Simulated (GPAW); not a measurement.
# Eigenchannels: methylbenzenedithiol between two Cu chains

The transmission of methylbenzenedithiol between two Cu chains is taken apart here into eigenchannels, independent ways through the junction (PBE in GPAW, DZP basis). They are numbered by size at each energy, so that one number can stand for different waves at different energies. Both spins are treated alike.

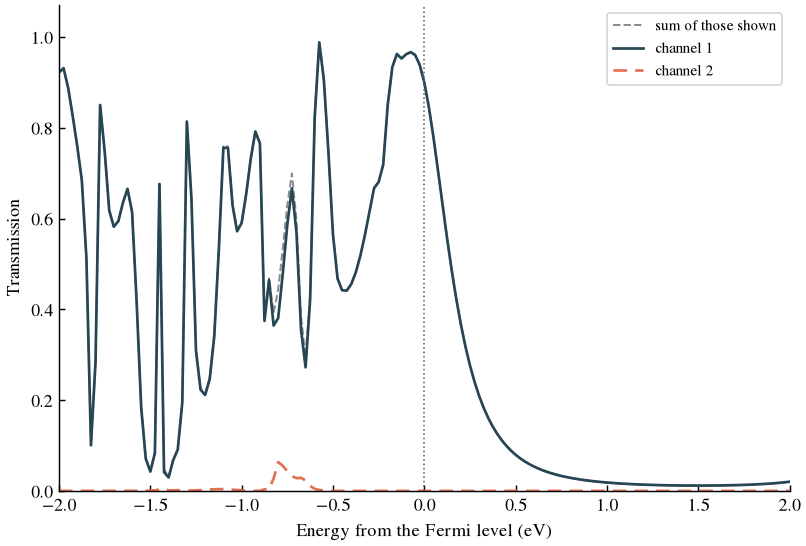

At the Fermi level channel 1, channel 2 and channel 3 pass 0.90, 0.00 and 0.00 of an electron wave for each spin; at low temperature practically all the current takes one of them.

Unless a measurement is named, the values are calculated.

The run (GPAW, transmission, PBE, LCAO, Cu12H6C7S2, 27 atoms, k-mesh 1×1×3, basis dzp, transverse mesh 1×1) took 2.6 min on 1 thread of Arm Neoverse V1, shared host.
